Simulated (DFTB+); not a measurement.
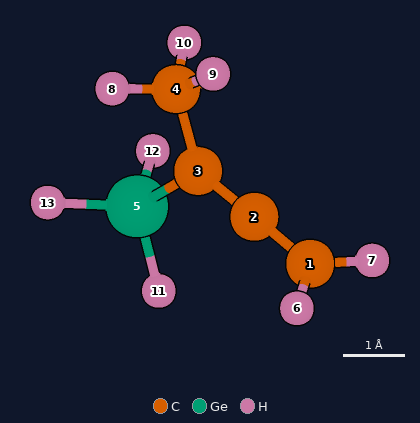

*The structure as given in the input (ball-and-stick view, seen at a tilt; atoms are numbered from 1 in the order of the input). Sticks mark near contacts.*

Bond lengths as drawn: C–C 1.30 to 1.50 Å, C–Ge 1.96 Å, C–H 1.08 to 1.09 Å and Ge–H 1.49 to 1.50 Å.

## Run report: C4H8Ge, single-point calculation

The run: single-point calculation of C4H8Ge, SMILES C=C=[C](C)[GeH3]. Method and program: GFN2-xTB, R-SCC, dispersion built in (DFTB+ 25.1).

The geometry comes from this level: GFN2-xTB.

The input (dftb_in.hsd):
```
Geometry = {
  TypeNames = {
    "C" "Ge" "H"
  }
  TypesAndCoordinates [Angstrom] = {
    1 -0.687750 1.915510 -1.435790
    1 -0.370720 0.970140 -0.607680
    1 -0.039460 0.008880 0.199390
    1 -0.342290 0.028670 1.672590
    2 0.892250 -1.578190 -0.469860
    3 -0.022660 2.739890 -1.640480
    3 -1.630600 1.917130 -1.959130
    3 0.586250 -0.035070 2.241700
    3 -0.870010 0.936560 1.957140
    3 -0.954080 -0.835020 1.936900
    3 1.244940 -1.449240 -1.914750
    3 0.046480 -2.803530 -0.293670
    3 2.147660 -1.815730 0.313650
  }
}
Hamiltonian = xTB {
  Method = "GFN2-xTB"
  MaxSCCIterations = 100
  Mixer = DIIS {
    InitMixingParameter = 0.7
  }
}
Options = {
  WriteResultsTag = Yes
}
ParserOptions = {
  ParserVersion = 14
}
```

Hardware: 1 thread of AMD EPYC (Zen 3), 24 GiB of memory available, shared host.

Run as:
```bash
dftb+ > output.log
```

Output:
```
|  DFTB+ development version (commit: a23bfb2)

Reading input file 'dftb_in.hsd'
Parser version: 14

--------------------------------------------------------------------------------

Processed input in HSD format written to 'dftb_pin.hsd'

Starting initialization...
--------------------------------------------------------------------------------
OpenMP threads:              1
Chosen random seed:          197104651
Current stacksize:           unlimited
Mode:                        Static calculation
Self consistent charges:     Yes
SCC-tolerance:                 0.100000E-04
Max. scc iterations:                    100
Shell resolved Hubbard:      Yes
Spin polarisation:           No
Nr. of up electrons:            14.000000
Nr. of down electrons:          14.000000
Periodic boundaries:         No
Electronic solver:           Relatively robust
Mixer:                       DIIS mixer
Mixing parameter:                  0.700000
Nr. of chrg. vectors to mix:              6
Max. SCC-cycles:                        100
tblite library version:      0.3.0
-> parametrization:          GFN2-xTB
-> repulsion:                Yes
-> dispersion:               Yes
-> halogen bonding:          No
-> electrostatics:           Yes
   -> isotropic:             Yes
   -> anisotropic:           Yes
   -> third-order:           Yes
Electronic temperature:              0.950045E-03 H      0.258520E-01 eV
Initial charges:             Set automatically (system chrg:   0.000E+00)
Included shells:             C:  s, p
                            Ge:  s, p, d
                             H:  s
Extra options:
                             Mulliken analysis

--------------------------------------------------------------------------------

***  Geometry step: 0

 iSCC Total electronic   Diff electronic      SCC error
    1   -0.14729181E+02    0.00000000E+00    0.69528253E+00
    2   -0.14287896E+02   -0.14729181E+02    0.21300174E+01
    3   -0.70947052E+01    0.44128429E+00    0.36001250E+01
    4    0.61182600E+02    0.71931911E+01    0.10588331E+02
    5    0.79790987E+01    0.68277305E+02    0.80946927E+01
    6    0.85305567E+02   -0.53203501E+02    0.15673828E+02
    7   -0.14567698E+02    0.77326469E+02    0.63182911E+00
    8   -0.13070251E+02   -0.99873266E+02    0.17120181E+01
    9   -0.53066940E+01    0.14974468E+01    0.28359166E+01
   10   -0.13295215E+02    0.77635574E+01    0.24367303E+01
   11   -0.14655943E+02   -0.79885212E+01    0.62143501E+00
   12   -0.14397598E+02   -0.13607278E+01    0.14507415E+01
   13   -0.14197577E+02    0.25834465E+00    0.15830072E+01
   14   -0.14569860E+02    0.20002166E+00    0.66929444E+00
   15   -0.14641128E+02   -0.37228310E+00    0.34586985E+00
   16   -0.14665829E+02   -0.71268252E-01    0.74108243E+00
   17   -0.14701341E+02   -0.24701476E-01    0.46545630E+00
   18   -0.14706982E+02   -0.35511977E-01    0.40553824E+00
   19   -0.14715238E+02   -0.56401466E-02    0.30871621E+00
   20   -0.14719182E+02   -0.82566297E-02    0.13721851E+00
   21   -0.14724423E+02   -0.39439047E-02    0.33294272E-01
   22   -0.14724491E+02   -0.52405959E-02    0.42357909E-01
   23   -0.14724861E+02   -0.68294747E-04    0.12070587E-01
   24   -0.14724877E+02   -0.37031112E-03    0.78846957E-02
   25   -0.14724885E+02   -0.16171030E-04    0.51417355E-03
   26   -0.14724886E+02   -0.78244838E-05    0.60588275E-04
   27   -0.14724886E+02   -0.70576901E-06    0.63424095E-04
   28   -0.14724886E+02   -0.64024526E-07    0.11558536E-04
   29   -0.14724886E+02    0.46571467E-07    0.80085405E-05

Total Energy:                      -14.4805323344 H         -394.0353 eV
Extrapolated to 0K:                -14.4805323344 H         -394.0353 eV
Total Mermin free energy:          -14.4805323344 H         -394.0353 eV
Force related energy:              -14.4805323344 H         -394.0353 eV

--------------------------------------------------------------------------------
--------------------------------------------------------------------------------
SCC                                    +       0.03 ( 91.9%)       0.04 ( 92.3%)
--------------------------------------------------------------------------------
Missing                                +       0.00 (  8.1%)       0.00 (  7.7%)
Total                                  =       0.03 (100.0%)       0.04 (100.0%)
--------------------------------------------------------------------------------
```

File detailed.out:
```
Fermi distribution function

Calculation with static geometry

********************************************************************************
 iSCC Total electronic   Diff electronic      SCC error
   29   -0.14724886E+02    0.46571467E-07    0.80085405E-05
********************************************************************************

 Total charge:    -0.00000000

 Atomic gross charges (e)
 Atom           Charge
    1      -0.10381737
    2      -0.01694844
    3      -0.04069549
    4      -0.09174524
    5       0.09728115
    6       0.05070284
    7       0.05074116
    8       0.04418548
    9       0.03701440
   10       0.04409037
   11      -0.02059359
   12      -0.02531734
   13      -0.02489793

Nr. of electrons (up):     28.00000000
Atom populations (up)
 Atom       Population
    1       4.10381737
    2       4.01694844
    3       4.04069549
    4       4.09174524
    5       3.90271885
    6       0.94929716
    7       0.94925884
    8       0.95581452
    9       0.96298560
   10       0.95590963
   11       1.02059359
   12       1.02531734
   13       1.02489793

l-shell populations (up)
 Atom Sh.   l       Population
    1   1   0       1.05798827
    1   2   1       3.04582911
    2   1   0       1.13026916
    2   2   1       2.88667928
    3   1   0       1.09006740
    3   2   1       2.95062809
    4   1   0       1.03498277
    4   2   1       3.05676246
    5   1   0       1.58776976
    5   2   1       2.14143651
    5   3   2       0.17351258
    6   1   0       0.94929716
    7   1   0       0.94925884
    8   1   0       0.95581452
    9   1   0       0.96298560
   10   1   0       0.95590963
   11   1   0       1.02059359
   12   1   0       1.02531734
   13   1   0       1.02489793

Orbital populations (up)
 Atom Sh.   l   m       Population  Label
    1   1   0   0       1.05798827  s
    1   2   1  -1       1.00121318  p_y
    1   2   1   0       1.03527685  p_z
    1   2   1   1       1.00933908  p_x
    2   1   0   0       1.13026916  s
    2   2   1  -1       0.95077740  p_y
    2   2   1   0       0.96316677  p_z
    2   2   1   1       0.97273511  p_x
    3   1   0   0       1.09006740  s
    3   2   1  -1       0.97675141  p_y
    3   2   1   0       0.94101825  p_z
    3   2   1   1       1.03285844  p_x
    4   1   0   0       1.03498277  s
    4   2   1  -1       1.03557827  p_y
    4   2   1   0       0.98889269  p_z
    4   2   1   1       1.03229149  p_x
    5   1   0   0       1.58776976  s
    5   2   1  -1       0.70357623  p_y
    5   2   1   0       0.71863178  p_z
    5   2   1   1       0.71922850  p_x
    5   3   2  -2       0.04612532  d_xy
    5   3   2  -1       0.03491742  d_yz
    5   3   2   0       0.00614597  d_z2
    5   3   2   1       0.04138631  d_xz
    5   3   2   2       0.04493754  d_x2-y2
    6   1   0   0       0.94929716  s
    7   1   0   0       0.94925884  s
    8   1   0   0       0.95581452  s
    9   1   0   0       0.96298560  s
   10   1   0   0       0.95590963  s
   11   1   0   0       1.02059359  s
   12   1   0   0       1.02531734  s
   13   1   0   0       1.02489793  s

Fermi level:                        -0.2911108977 H           -7.9215 eV
Band energy:                       -13.8790005856 H         -377.6668 eV
TS:                                  0.0000000000 H            0.0000 eV
Band free energy (E-TS):           -13.8790005856 H         -377.6668 eV
Extrapolated E(0K):                -13.8790005856 H         -377.6668 eV
Input / Output electrons (q):     28.0000000000     28.0000000000

Energy H0:                         -14.7394018337 H         -401.0795 eV
Energy SCC:                          0.0145158415 H            0.3950 eV
Total Electronic energy:           -14.7248859922 H         -400.6845 eV
Repulsive energy:                    0.2520250305 H            6.8580 eV
Total energy:                      -14.4805323344 H         -394.0353 eV
Extrapolated to 0:                 -14.4805323344 H         -394.0353 eV
Total Mermin free energy:          -14.4805323344 H         -394.0353 eV
Force related energy:              -14.4805323344 H         -394.0353 eV

Non-constrained calculation

SCC converged

Dipole moment:   -0.13429439    0.19698078    0.17140959 au
Dipole moment:   -0.34134232    0.50067525    0.43567975 Debye
```

File band.out:
```
 KPT            1  SPIN            1  KWEIGHT    1.0000000000000000
     1    -17.1544  2.00000
     2    -16.6328  2.00000
     3    -16.3726  2.00000
     4    -15.6102  2.00000
     5    -13.9188  2.00000
     6    -13.4529  2.00000
     7    -13.2872  2.00000
     8    -13.0629  2.00000
     9    -12.9182  2.00000
    10    -11.8962  2.00000
    11    -11.8552  2.00000
    12    -11.7542  2.00000
    13    -10.4621  2.00000
    14    -10.4557  2.00000
    15     -5.3873  0.00000
    16     -5.3049  0.00000
    17     -2.8498  0.00000
    18     -2.7515  0.00000
    19     -2.5197  0.00000
    20      0.7196  0.00000
    21      0.8320  0.00000
    22      1.7165  0.00000
    23      3.8621  0.00000
    24      5.2711  0.00000
    25      5.5400  0.00000
    26      6.1954  0.00000
    27      7.2512  0.00000
    28      8.9041  0.00000
    29     11.0108  0.00000
    30     22.0060  0.00000
    31     27.8794  0.00000
    32     29.8014  0.00000
    33     31.0343  0.00000
```

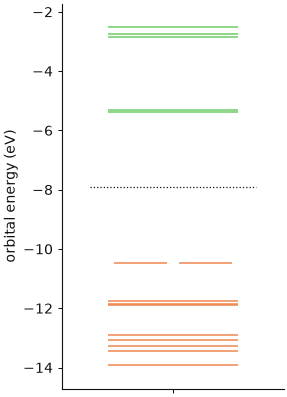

*Orbital energies near the frontier; the dotted line parts filled from empty levels, and levels within 0.02 eV of each other stand side by side.*

Highest filled −10.46 eV, lowest empty −5.39 eV, 5.07 eV apart.

Summary:

| quantity | value |
| --- | --- |
| outcome | converged |
| Mermin free energy | −14.480532 hartree |
| basis functions | 33 |
| HOMO | −10.46 eV |
| LUMO | −5.39 eV |
| dipole moment | 0.75 D |
| peak memory | 0.072 GiB |

Notes:

Settings noted for this run: mixer_damping.

The DFTB+ run behind this (13 atoms in its input) took 0.08 s of wall time on one thread of AMD EPYC 7B13 (Zen 3). The machine was shared with other jobs.
